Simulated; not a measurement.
# Offsets and T(E) for GaN/AlN, part 3 of 5

Aim: the band alignment of GaN/AlN and what a thin layer of the second crystal passes. The lead is GaN zinc blende(111) and the layer set into it AlN zinc blende(111), on a common net of side 3.217 Å (+0.0 % and +3.4 % against typed lattice constants near PBE's). Layer spacings come from each crystal relaxed along the normal on that net, and the joins take bond lengths estimated from both crystals. The first steps treat the bulk crystals alone. A measured valence offset exists (0.60 eV, GaN higher) and is compared at the end.

PBE DFT, plane waves, PAW files (the session's first sound run).

So far. Step 5 (The bulk crystal and its band edges, strain 0.034 …): The searched edges give 3.05 eV, as on the mesh.

### 6. Transmission through the layer, stack GaN 14 / AlN 2, barrier thickness 2.54 Å

This step: PBE DFT, plane waves, PAW files; ballistic transmission by layer matching, the first crystal as both leads.

System of this step: GaN (14) / AlN (2). The cell holds 16 atoms: 8 N, 7 Ga and 1 Al. Cell: a = 3.217 Å, b = 3.217 Å, c = 20.979 Å, α = 85.6°, β = 94.4°, γ = 120.0°. Regions: 0: GaN, 14 atoms (7 N and 7 Ga); 1: AlN, 2 atoms (1 N and 1 Al). The structure's axis is c.

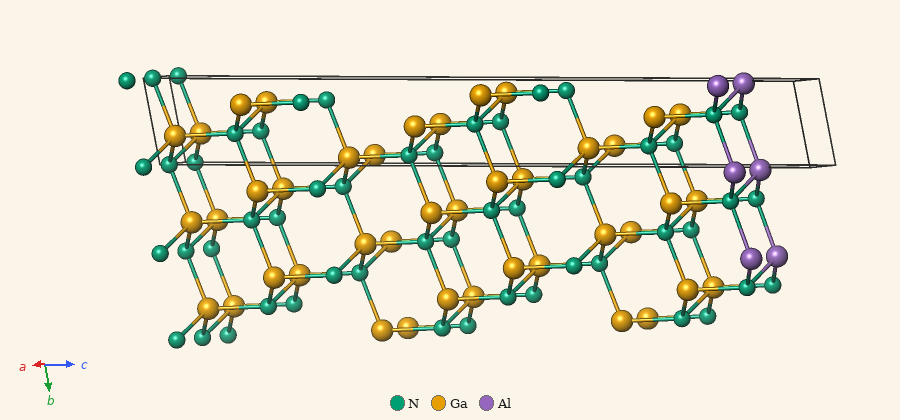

The cell of this step (nitrogen teal, gallium orange, aluminium purple). Bonds to atoms that aren't drawn are left out. 2×3×1 cells are drawn. Some periodic images of atoms are drawn too.

The layer is set into the first crystal, whose middle serves as both leads. T(E) is solved over a window about the lead's gap, at the wavevectors (0, 0).

File input.yaml:

```yaml
crystal:
  lattice:
    - [3.217, 0.0, 0.0]
    - [-1.6085, 2.786003724, 0.0]
    - [-1.6085, 0.928667908, 20.8962904459]
  atoms:
    - { symbol: "N", position: [0.0, 0.0, 0.0] }
    - { symbol: Ga, position: [0.3438001048, 0.6561998952, 0.0314003143] }
    - { symbol: "N", position: [0.3752237443, 0.6247762557, 0.1256712329] }
    - { symbol: Ga, position: [0.7190238491, 0.2809761509, 0.1570715473] }
    - { symbol: "N", position: [0.7504474886, 0.2495525114, 0.2513424658] }
    - { symbol: Ga, position: [0.0942475934, -0.0942475934, 0.2827427802] }
    - { symbol: "N", position: [0.1256712329, -0.1256712329, 0.3770136988] }
    - { symbol: Ga, position: [0.4694713377, 0.5305286623, 0.4084140131] }
    - { symbol: "N", position: [0.5008949772, 0.4991050228, 0.5026849317] }
    - { symbol: Ga, position: [0.844695082, 0.155304918, 0.534085246] }
    - { symbol: "N", position: [0.8761187215, 0.1238812785, 0.6283561646] }
    - { symbol: Ga, position: [0.2199188263, -0.2199188263, 0.6597564789] }
    - { symbol: "N", position: [0.2513424658, -0.2513424658, 0.7540273975] }
    - { symbol: Ga, position: [0.5951425706, 0.4048574294, 0.7854277119] }
    - { symbol: "N", position: [0.6261802204, 0.3738197796, 0.8785406612] }
    - { symbol: Al, position: [0.9691218682, 0.0308781318, 0.9073656045] }
kpoints:
  mp_grid: { grid: [12, 12, 1] }
scf:
  occupations: { method: fixed }
  max_iter: 120
hamiltonian:
  xc: pbe
output:
  eigenvalues: true
  transmission:
    leads: [[6, 8]]
    kpoints: [[0.0, 0.0]]
    e_range: [-1.5, 3.5]
    de: 0.06
  write_potential: true
  write_density: true
  volumetric_format: npy
```

Started as:

```bash
> dft run input.yaml --threads 4 --pin off --max-ram 10240MiB --backend cpu --events-out ev --progress --plain --runs-dir out
```

Numbers of over 12 decimals in the logs are rounded to 6 here.

Log:

```text
Warning: crystal.symmetry: narrowed to the stabiliser of the k-point mesh — unitary ops 6 → 2; excluded 4 operations that carry a point of the 12×12×1 mesh (shift [0, 0, 0]) off the mesh (the run samples exactly the mesh kpoints.mp_grid names, as under crystal.symmetry.detect: false, and its converged state has the mesh's symmetry, not the crystal's; ε∞, the Born charges and the force constants of a linear response (`dielectric:` by the response, `phonons.method: dfpt`) are averaged over those of the crystal's operations that the state keeps within a tolerance, where `mesh_tensors`, `unaveraged_element` or `gamma_mean_max_change_ev_ang2` stands beside them; [rest of the remark cut]
[...]
Crystal: 16 atoms, lattice volume = 187.285 Å³
Basis set: ecut = 420 eV, 3729 PW (Γ)
Bands: 83, of which v1, the nominal top of the filled ones, is band 67 counted from 1 (66 counted from 0)
Symmetry: 2 space group operations
k-points: 43 of 144 (time reversal used)
[...]
SCF iter   1: F=—  HF=-30099.488757 eV  |F-HF|=—  |Δ(HF+E_count)|=         —  Δρ=8.99e-4  dr2=4.08e-3  ethr=1.77e-3  ⟨swp⟩=4.8  Hψ=11166  notcnv=0  defer=566
[...]
SCF iter   7: F=-30099.489461 eV  HF=-30099.489461 eV  |F-HF|=2.93e-9  |Δ(HF+E_count)|=   3.36e-7  Δρ=5.18e-6  dr2=4.71e-8  ethr=7.46e-11  ⟨swp⟩=12.4  Hψ=15014  notcnv=0
SCF 1 converged in 7 iterations: F = -30099.489461 eV  dr2 = 4.71e-8
[...]
transmission: 4 of 27 steps passed
transmission: 8 of 27 steps passed
[...]
transmission: 27 of 27 steps passed
SCF converged after 7 iterations
Free energy (F): -30099.489461 eV
[...]
Internal energy: -30099.489461 eV  (E = F + TS)
E sigma→0 (E₀):  -30099.489461 eV
Fermi energy:    8.944764 eV
[...]
--- Band table (eV; the first three rows and the last of 43) ---
  k-point 0: bands = [... 63 lower, 8.8174, 8.9010, 8.9448, 8.9448, 10.6194, 11.6968, 11.8232, 12.8780, ... 12 higher]
  k-point 1: bands = [... 63 lower, 8.5848, 8.7739, 8.8398, 8.8781, 11.2348, 12.0247, 12.1924, 13.1959, ... 12 higher]
  k-point 2: bands = [... 63 lower, 8.4127, 8.5496, 8.6418, 8.7151, 12.1923, 12.6096, 12.9045, 13.7230, ... 12 higher]
  k-point 42: bands = [... 63 lower, 7.6641, 7.7569, 8.0079, 8.0080, 12.1486, 12.8470, 13.0148, 13.5244, ... 12 higher]
--- Transmission ---
  basis      : 85 plane waves across, 27 finite elements along
  points     : 1, as listed
  energies   : 84 from -1.500000 to 3.480000 eV about the Fermi level, 0.060000 eV apart; the leads are filled to 0.837329 eV, and channels, transmission and decay are at 0.840000 eV
  crystal 0  : N1Ga1, at the sites [6, 8], period 2.6261 Å, over 18.38 Å; its Hamiltonian steps by up to 8.6 meV
    offset         : up to 0.0000 Å between an atom of the period and one for which it stands
    channels       : 0.000000e0 a spin
    conductance    : none, the energies end too early or step too widely for 300 K: set another output.transmission.e_range or a lower de, or, where they end at an eighth of basis.ecutwfc, a higher one
    slowest decay  : 0.1149 /Å at (0.0000, 0.0000)
  junction   : crystal 0 to crystal 0, 9.19 to 27.46 Å
    transmission   : 0.000000e0 a spin
[...]
```

It took 13 s on 4 threads of Intel Xeon Platinum 8488C (Sapphire Rapids), shared host; peak memory 0.93 GiB.

A gap read on the k-mesh alone can miss the band edges.

This step gave:

| Quantity | Value |
| --- | --- |
| free energy | -30099.4895 eV |
| Fermi energy | 8.945 eV |
| gap on the k-mesh | 1.675 eV |
| potential step in the lower lead | 8.6 meV |
| slowest decay in the lead, at its filling level | 0.1149 Å⁻¹ |

One spin. The transmission, mean over the listed wavevectors by energy, zero at the highest filled level on the SCF mesh:

```
energy (eV)  transmission, mean over the listed wavevectors
    -1.5000                                           0.859
    -1.2600                                           0.861
    -1.0200                                           0.861
    -0.7800                                            1.10
    -0.6000                                            1.19
    -0.4800                                            1.17
    -0.2400                                            1.02
     0.0000                                           0.548
     0.2400                                               0
     0.4800                                               0
     0.7200                                               0
     1.0200                                               0
     1.2600                                               0
     1.5000                                               0
     1.7400                                           0.708
     1.9800                                           0.832
     2.2200                                           0.876
     2.5200                                           0.906
     2.7600                                           0.921
     3.0000                                           0.932
     3.2400                                           0.937
```

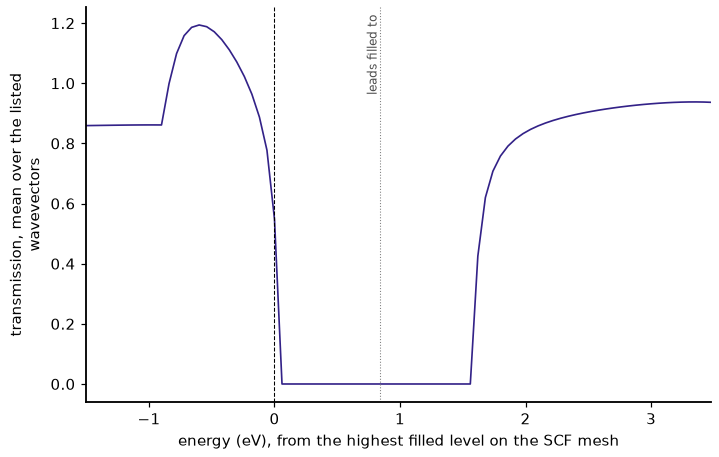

Transmission, mean over the listed wavevectors against energy.

Lower lead, k parallel (0, 0); values up to 1.5 1/Å, a degenerate pair printed once or twice; energies at which all values exceed this have no row. Im kz of the slowest decaying states against energy, zero at the highest filled level on the SCF mesh:

```
energy (eV)  decay 1 (Å⁻¹)  decay 2 (Å⁻¹)  decay 3 (Å⁻¹)  decay 4 (Å⁻¹)
     -1.500          0.615              -              -              -
     -1.020          0.291              -              -              -
     -0.480              -              -              -              -
      0.000              -              -              -              -
      0.480          0.103          0.441           1.46           1.49
      1.020          0.111          0.596           1.39           1.46
      1.500         0.0514          0.674           1.33           1.42
      1.980          0.725           1.25           1.39              -
      2.520          0.762           1.15           1.35              -
      3.000          0.783           1.05           1.32              -
```

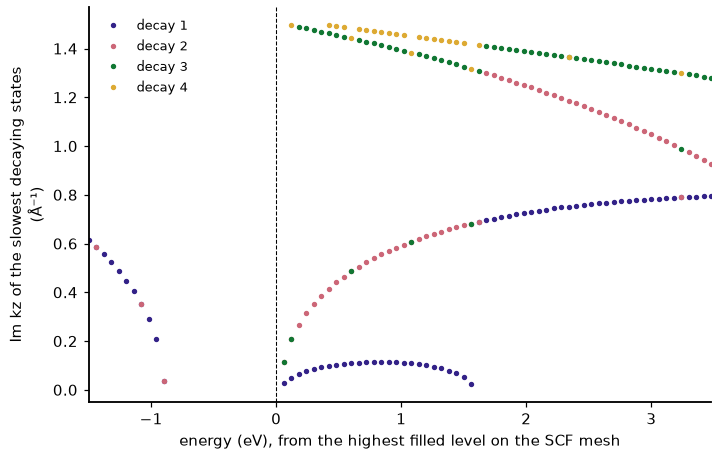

Im kz of the slowest decaying states, plotted against energy.

Lower lead, k parallel (0, 0). Table of Re kz of states that move upwards by energy, zero at the highest filled level on the SCF mesh:

```
energy (eV)  channel 1 (Å⁻¹)  channel 2 (Å⁻¹)  channel 3 (Å⁻¹)
     -1.500           -0.300                -                -
     -1.020           -0.231                -                -
     -0.480           -0.609           -0.609           -0.147
      0.000           -0.138           -0.138          -0.0352
      0.480                -                -                -
      1.020                -                -                -
      1.500                -                -                -
      1.980            0.141                -                -
      2.520            0.252                -                -
      3.000            0.353                -                -
```

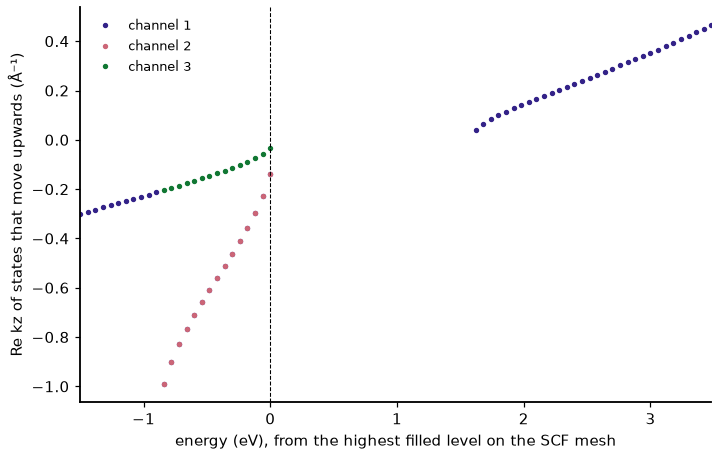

Re kz of states that move upwards against energy.

At the listed wavevectors the lead's channels close after -0.00 eV and open again at +1.62 eV (grid energies). At +1.82 eV, 0.2 eV over the upper of these grid energies, the mean transmission is 0.77, and at -0.20 eV it is 0.98. In the worse lead the potential repeats within 8.6 meV, which the program lets pass.

### 7. T(E) of the stack, stack GaN 14 / AlN 4, barrier thickness 5.05 Å

System of this step: GaN (14) / AlN (4). The cell holds 18 atoms: 9 N, 7 Ga and 2 Al. Cell: a = 3.217 Å, b = 3.217 Å, c = 23.410 Å, α = 90.0°, β = 90.0°, γ = 120.0°. Regions: 0: GaN, 14 atoms (7 N and 7 Ga); 1: AlN, 4 atoms (2 N and 2 Al). The structure's axis is c.

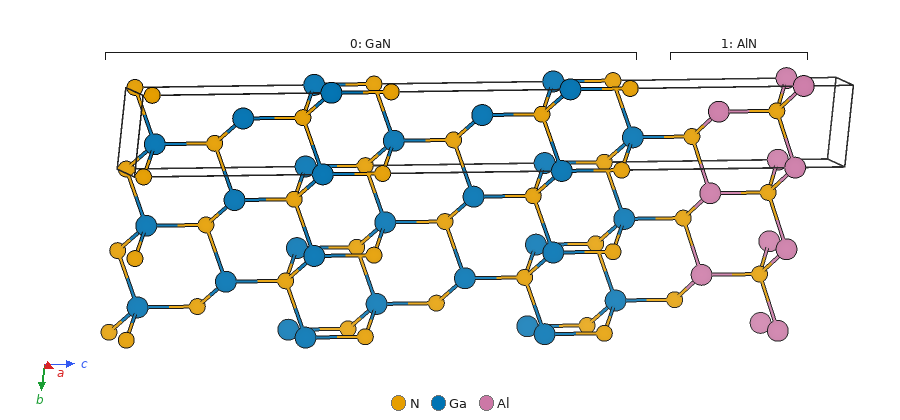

The cell of this step (nitrogen orange, gallium blue, aluminium pink). Bonds to atoms that aren't drawn are left out. 1×3×1 cells are drawn. Some periodic images of atoms are drawn too.

A thicker layer on the same net, with the same lead.

File input.yaml:

```yaml
crystal:
  lattice:
    - [3.217, 0.0, 0.0]
    - [-1.6085, 2.786003724, 0.0]
    - [0.0, 0.0, 23.4101428053]
  atoms:
    - { symbol: "N", position: [0.0, 0.0, 0.0] }
    - { symbol: Ga, position: [0.3333333333, 0.6666666667, 0.0280284531] }
    - { symbol: "N", position: [0.3333333333, 0.6666666667, 0.1121762736] }
    - { symbol: Ga, position: [0.6666666667, 0.3333333333, 0.1402047266] }
    - { symbol: "N", position: [0.6666666667, 0.3333333333, 0.2243525472] }
    - { symbol: Ga, position: [0.0, 0.0, 0.2523810002] }
    - { symbol: "N", position: [0.0, 0.0, 0.3365288207] }
    - { symbol: Ga, position: [0.3333333333, 0.6666666667, 0.3645572738] }
    - { symbol: "N", position: [0.3333333333, 0.6666666667, 0.4487050943] }
    - { symbol: Ga, position: [0.6666666667, 0.3333333333, 0.4767335474] }
    - { symbol: "N", position: [0.6666666667, 0.3333333333, 0.5608813679] }
    - { symbol: Ga, position: [0.0, 0.0, 0.5889098209] }
    - { symbol: "N", position: [0.0, 0.0, 0.6730576415] }
    - { symbol: Ga, position: [0.3333333333, 0.6666666667, 0.7010860945] }
    - { symbol: "N", position: [0.3333333333, 0.6666666667, 0.784200292] }
    - { symbol: Al, position: [0.6666666667, 0.3333333333, 0.8099299253] }
    - { symbol: "N", position: [0.6666666667, 0.3333333333, 0.8915833345] }
    - { symbol: Al, position: [0.0, 0.0, 0.9173129678] }
kpoints:
  mp_grid: { grid: [12, 12, 1] }
scf:
  occupations: { method: fixed }
  max_iter: 120
hamiltonian:
  xc: pbe
output:
  eigenvalues: true
  transmission:
    leads: [[6, 8]]
    kpoints: [[0.0, 0.0]]
    e_range: [-1.5, 3.5]
    de: 0.06
  write_potential: true
  write_density: true
  volumetric_format: npy
  elf: true
```

Log:

```text
[...]
Crystal: 18 atoms, lattice volume = 209.815 Å³
Basis set: ecut = 420 eV, 4171 PW (Γ)
Bands: 89, of which v1, the nominal top of the filled ones, is band 71 counted from 1 (70 counted from 0)
Symmetry: 6 space group operations
[...]
k-points: 19 of 144 (time reversal used)
[...]
SCF iter   1: F=—  HF=-31023.636822 eV  |F-HF|=—  |Δ(HF+E_count)|=         —  Δρ=9.73e-4  dr2=1.17e-2  ethr=1.77e-3  ⟨swp⟩=4.7  Hψ=5359  notcnv=0  defer=289
[...]
SCF iter   7: F=-31023.635667 eV  HF=-31023.635667 eV  |F-HF|=3.87e-8  |Δ(HF+E_count)|=   4.26e-7  Δρ=6.46e-6  dr2=8.29e-8  ethr=7.04e-11  ⟨swp⟩=13.7  Hψ=8078  notcnv=0
SCF 1 converged in 7 iterations: F = -31023.635667 eV  dr2 = 8.29e-8
[...]
transmission: 4 of 30 steps passed
transmission: 8 of 30 steps passed
[...]
transmission: 30 of 30 steps passed
SCF converged after 7 iterations
Free energy (F): -31023.635667 eV
[...]
Internal energy: -31023.635667 eV  (E = F + TS)
E sigma→0 (E₀):  -31023.635667 eV
Fermi energy:    8.748667 eV
[...]
--- Band table (eV; the first three rows and the last of 19) ---
  k-point 0: bands = [... 67 lower, 8.6280, 8.6558, 8.7487, 8.7487, 10.4831, 11.3605, 11.5864, 12.5330, ... 14 higher]
  k-point 1: bands = [... 67 lower, 8.3876, 8.5639, 8.6123, 8.6876, 11.0746, 11.7264, 11.9519, 12.8479, ... 14 higher]
  k-point 2: bands = [... 67 lower, 8.1884, 8.3666, 8.4388, 8.5156, 12.0021, 12.3896, 12.6723, 13.3599, ... 14 higher]
  k-point 18: bands = [... 67 lower, 6.6601, 7.0077, 7.0115, 7.0265, 13.9558, 14.1548, 14.3513, 14.6734, ... 14 higher]
--- Transmission ---
  basis      : 85 plane waves across, 30 finite elements along
  points     : 1, as listed
[...]
channels       : 0.000000e0 a spin
[...]
slowest decay  : 0.1149 /Å at (0.0000, 0.0000)
  junction   : crystal 0 to crystal 0, 9.19 to 29.98 Å
    transmission   : 0.000000e0 a spin
[...]
```

The job ended after 8.4 s (4 threads; peak memory 0.88 GiB; 32 s of CPU time).

This step gave:

* free energy: -31023.6357 eV
* Fermi energy: 8.749 eV
* gap on the k-mesh: 1.734 eV
* potential step in the lower lead: 17.4 meV

One spin. The transmission, mean over the listed wavevectors by energy, zero at the highest filled level on the SCF mesh:

```
energy (eV)  transmission, mean over the listed wavevectors
    -1.5000                                           0.717
    -1.2600                                           0.688
    -1.0200                                           0.661
    -0.7800                                           0.654
    -0.4800                                           0.605
    -0.2400                                           0.521
     0.0000                                           0.194
     0.2400                                               0
     0.4800                                               0
     0.7200                                               0
     1.0200                                               0
     1.2600                                               0
     1.5000                                               0
     1.7400                                           0.313
     1.9800                                           0.488
     2.2200                                           0.587
     2.5200                                           0.677
     2.7600                                           0.734
     3.0000                                           0.778
     3.2400                                           0.808
```

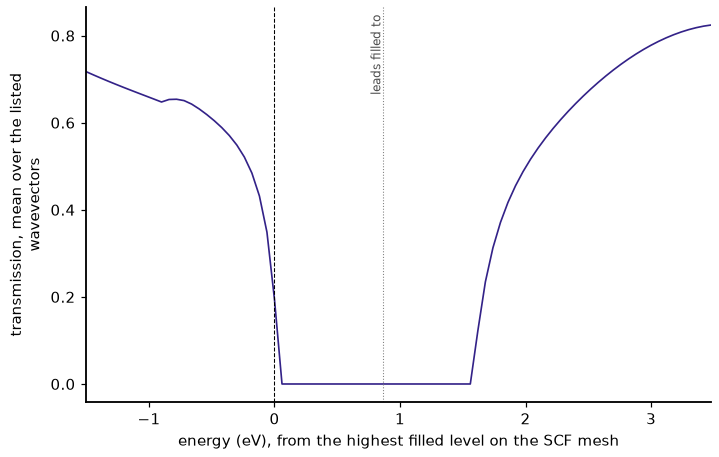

Transmission, mean over the listed wavevectors, plotted against energy.

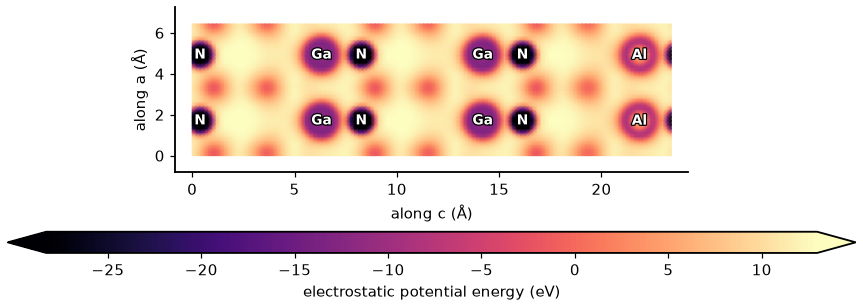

Electrostatic potential energy in the ca plane at fractional y = 0.000, with atoms of N and Ga and Al within 0.2 Å of it. With pseudopotentials it is smooth inside the atoms' cores, unlike the true potential. The map starts off the cell's origin, so that atoms lie inside it.

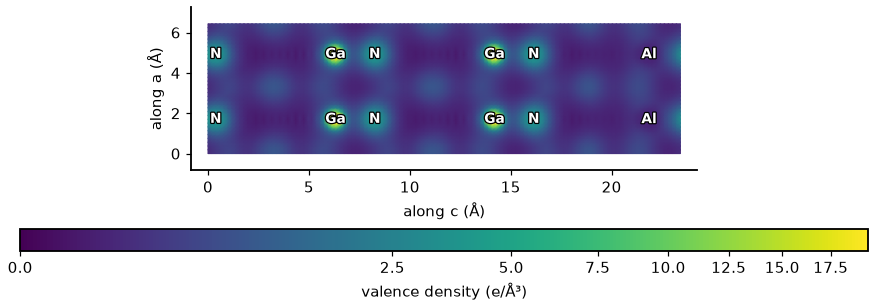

Valence density in the ca plane at fractional y = 0.000, with atoms of N and Ga and Al within 0.2 Å of it. It is the smooth field of the valence electrons, not physical close to the nuclei. The map starts off the cell's origin, so that atoms lie inside it. The colour scale is stretched toward low values.

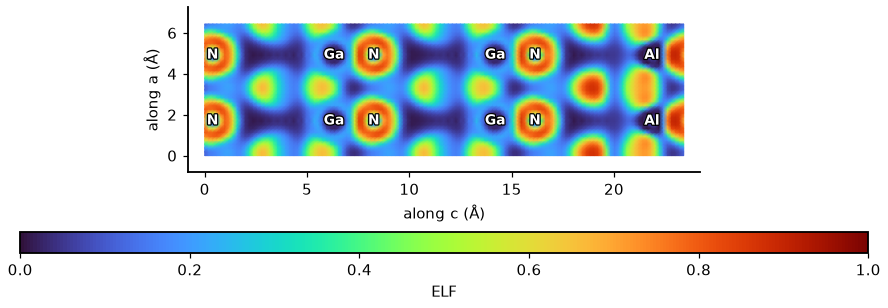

ELF in the ca plane at fractional y = 0.000, with atoms of N and Ga and Al within 0.2 Å of it. It is the smooth field of the valence electrons, not physical close to the nuclei. The map starts off the cell's origin, so that atoms lie inside it.

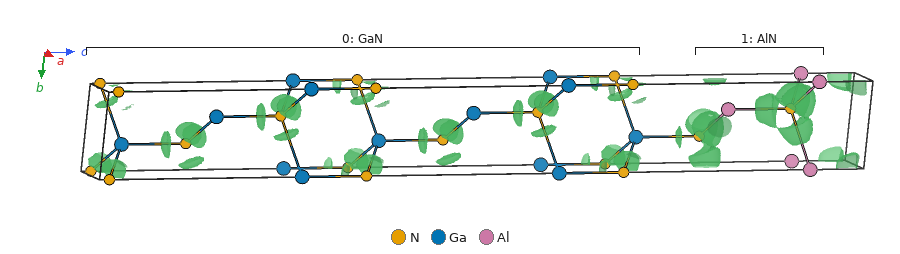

Surface of ELF = 0.82. Bonds to atoms that aren't drawn are left out.

At the listed wavevectors the lead's channels close after -0.00 eV and open again at +1.62 eV (grid energies). At +1.82 eV, 0.2 eV over the upper of these grid energies, the mean transmission is 0.39, and at -0.20 eV it is 0.50. In the worse lead the potential repeats within 17 meV, which the program lets pass.

(Part 3 of 5 ends here.)

[Logs are printed without paths, hosts, clocks, repeated set-up lines and the standing remarks that a program may print on its own settings, such as how far it seeks lower states.]

[Hosts, paths, dates, database ids (printed as entryN), source tags and the programs' standing remarks are cut or masked in the printed files.]
